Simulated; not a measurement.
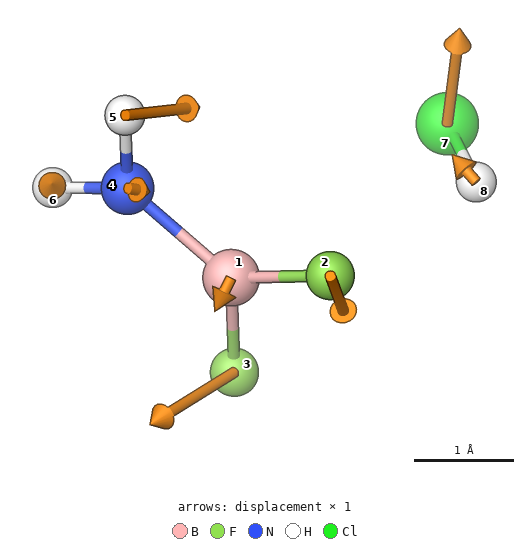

This is a relaxation of BNH₃ClF₂. The starting structure is drawn; orange arrows show the displacements, at their true length. The two geometries are superimposed by the best rigid fit.

Style: ball-and-stick. Shown at a tilt.

The run was meant to prepare an end point of a later path (reaction) calculation, from a guessed geometry; whether the relaxed structure still is that end point isn't judged here.

The calculation used RKS B3LYP-D4/def2-SVPD. (no spin polarisation; force threshold 0.03 eV/Å; at most 50 steps)

> What did the optimiser do to the structure, and how much energy did it gain?

The largest move after the best rigid fit is that of F3, 1.50 Å. By element the largest moves are F 1.50 Å, H 1.33 Å, Cl 1.33 Å, B 0.39 Å, N 0.35 Å. Near-neighbour distances that change, for instance: Cl7–H8 1.334 → 1.299 Å, B1–F2 1.337 → 1.352 Å. After 26 accepted moves (31 points after the start) the energy has fallen by 14.2 kJ/mol. The largest force component goes from 0.93 to 0.016 eV/Å. The line search rejected the trial steps at points 2, 11, 12, 18, 27 of the run, counted from 0. The forces were under the threshold at step 13 (counted from 0), but the run went on from there. The run took 66 s on 4 threads of Arm Neoverse V2, on a shared host, peak memory 0.33 GiB.
